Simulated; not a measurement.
**What a change does: single-point calculation on C2H5NOSi**

System: C2H5NOSi, SMILES NC1=C[SiH2]O1.
Method of run 1: RKS SPW92 (LDA)/def2-TZVPP.

The geometry comes from this level: PBE0-D4/def2-TZVP. Text and figures count atoms from 1; the logs count them from 0 in places.

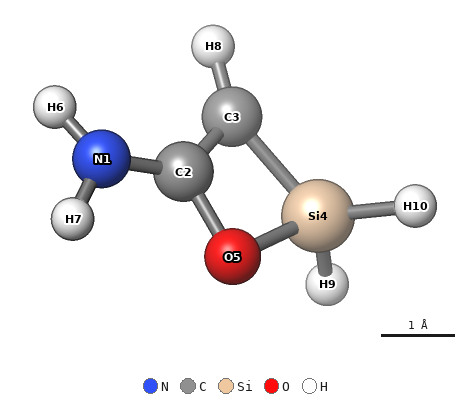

Fig. 1: The structure (ball-and-stick view, seen at a tilt; atoms are numbered from 1 in the order of the input).

## Input, run 1
```yaml
crystal:
  periodic: [false, false, false]
  atoms:
    - {symbol: N, position_ang: [-1.164864, 0.263556, -1.445453]}
    - {symbol: C, position_ang: [-0.326356, 0.053502, -0.405876]}
    - {symbol: C, position_ang: [-0.384573, -0.699420, 0.728865]}
    - {symbol: Si, position_ang: [1.291423, -0.082080, 0.995432]}
    - {symbol: O, position_ang: [0.885371, 0.689575, -0.495341]}
    - {symbol: H, position_ang: [-2.130177, 0.015092, -1.325210]}
    - {symbol: H, position_ang: [-0.972008, 1.065044, -2.021512]}
    - {symbol: H, position_ang: [-1.187428, -1.318295, 1.088214]}
    - {symbol: H, position_ang: [1.591641, 0.920084, 2.050390]}
    - {symbol: H, position_ang: [2.480071, -0.958257, 0.833490]}
basis:
  gaussian: {orbitals: def2-TZVPP}
hamiltonian: {xc: lda}
output: {orbitals: {seedname: orbitals}}
```

Hardware: 4 threads of Oxide Virtual Turin-like, 27 GiB of memory available, shared host.

## Output (run 1)
```
Functional definition: SPW92
  exchange = slater_x
  correlation = pw_c
1249 factors; their error is unknown
mean field evaluation 1: about -13479.8087 eV, gradient 8.6e1 eV
mean field evaluation 2: about -13417.9453 eV, gradient 1.6e2 eV
mean field evaluation 4: about -13493.8813 eV, gradient 2.0e1 eV
mean field evaluation 8: about -13494.7886 eV, gradient 4.2e-1 eV
mean field evaluation 16: about -13494.7596 eV, gradient 7.8e-4 eV
mean field -13494.75959439 eV, -495.9232680173 hartree, gradient 4.3e-5 eV, S^2 0.000000; 0 other end points of the search recorded, 0 dependent functions left out
reference -13494.75963140 eV, -495.9232693775 hartree; 23, 23 occupied and 213, 213 virtual orbitals, 1249 factors
Total energy: -13494.75963140 eV, -495.9232693775 hartree
```

The input of run 2 differs as follows (lines with − go, lines with + come):
```diff
-hamiltonian: {xc: lda}
+hamiltonian: {xc: {name: wB97X-V}}
```

How does run 2 compare with run 1?

The total energies belong to different methods, so their difference says nothing on which is more stable or more accurate. The HOMO goes from −5.11 to −8.38 eV. The LUMO goes from −1.06 to 2.06 eV.

## Output (run 2)
```
Functional definition: wB97X-V
  parameter omega = 0.3/bohr
  parameter cx = 0.167
  parameter cx1 = 0.603
  parameter cx2 = 1.194
  parameter css0 = 0.556
  parameter css1 = -0.257
  parameter cos0 = 1.219
  parameter cos1 = -1.850
  parameter b = 6.0
  parameter c = 0.01
  exchange = spin_sum(e_x_unif_sr(omega)*poly(b97_u_x, 1 - cx, cx1, cx2)) + cx*exact_x_sr(omega) + exact_x_lr(omega)
  correlation = spin_sum(e_c_pw_same_spin*poly(b97_u_same, css0, css1))
      + integral(e_c_pw_opposite_spin*poly(b97_u_opposite, cos0, cos1)) + vv10(b, c)
1252 factors; their error is unknown
292 factors; integrals over basis functions are off by at most 9.0e-6 eV
mean field evaluation 1: about -13563.5659 eV, gradient 5.6e1 eV
mean field evaluation 2: about -13565.6102 eV, gradient 4.8e1 eV
mean field evaluation 4: about -13569.5435 eV, gradient 2.7e0 eV
mean field evaluation 8: about -13569.5651 eV, gradient 1.2e-1 eV
mean field evaluation 16: about -13569.5746 eV, gradient 4.7e-4 eV
mean field -13569.57457164 eV, -498.6726677196 hartree, gradient 2.6e-5 eV, S^2 0.000000; 0 other end points of the search recorded, 0 dependent functions left out
reference -13569.57456964 eV, -498.6726676463 hartree; 23, 23 occupied and 213, 213 virtual orbitals, 1252 factors
Total energy: -13569.57456964 eV, -498.6726676463 hartree
```

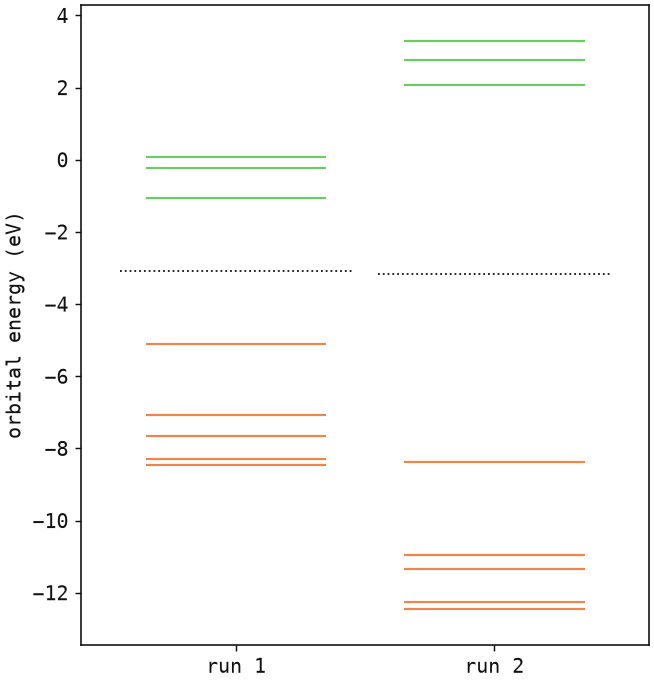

Fig. 2: The five highest filled and three lowest empty orbital energies of the two runs; the dotted lines part filled from empty levels. The HOMO–LUMO gap is 4.05 eV in run 1 and 10.44 eV in run 2.

## The two runs side by side

```csv
quantity,run 1,run 2
outcome,converged,converged
total energy (hartree),−495.923269,−498.672668
HOMO (eV),−5.11,−8.38
LUMO (eV),−1.06,2.06
basis functions,236,236
wall time (shared host),1.6 s,6.5 s
```
